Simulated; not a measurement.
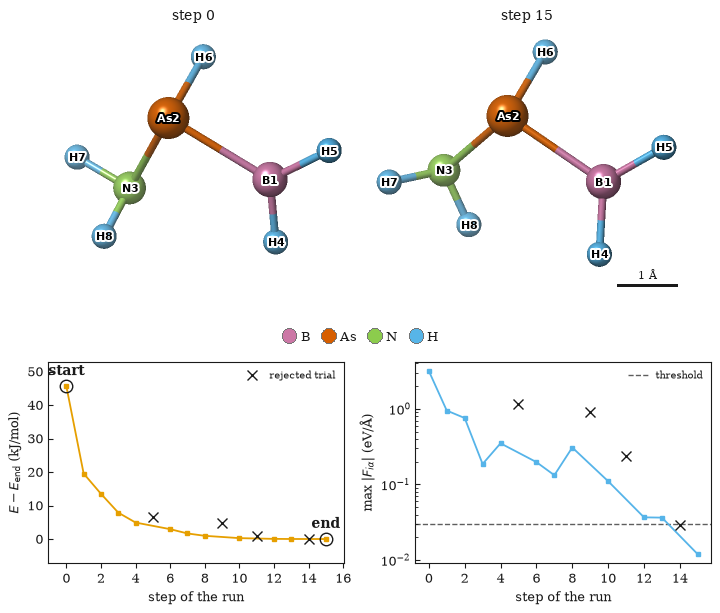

First and last geometry of a relaxation of BAsNH5 (coarse preliminary run), with the history of the run. Style: ball-and-stick. Shown at a tilt.

The start comes from a force field.

The calculation used RKS PBE-D4/def2-SVP. Settings: force threshold 0.03 eV/Å; at most 200 steps.

What do the curves and the structures tell?

Answer. It converged. After 11 accepted moves (15 points after the start) the energy has fallen by 45.6 kJ/mol. The largest force component goes from 3.2 to 0.012 eV/Å. The line search rejected the trial steps at points 5, 9, 11, 14 of the run, counted from 0. H8 moves most after the best rigid fit: 1.02 Å. By element the largest moves are H 1.02 Å, N 0.44 Å, As 0.22 Å, B 0.08 Å. Some distances before and after: B1–H4 1.123 → 1.217 Å, N3–H7 1.099 → 1.028 Å, As2–H6 1.570 → 1.534 Å, B1–H5 1.241 → 1.216 Å. Among the angles between lasting bonds that change: B1–As2–N3 90.5° → 108.2°, N3–As2–H6 93.3° → 100.1°, B1–As2–H6 93.0° → 99.3°. Among other motions, groups turn about As2–N3 by about 75°, B1–As2 by about 20°.

Cost: the run behind this (8 atoms in its input) took 17 s of wall time on 2 threads of Arm Neoverse V2. Launch command: `dft run in.yaml --threads 2 --pin off --events-out ev --progress --plain --max-ram 4352MiB`. The host was shared with other jobs. The program was a development build.
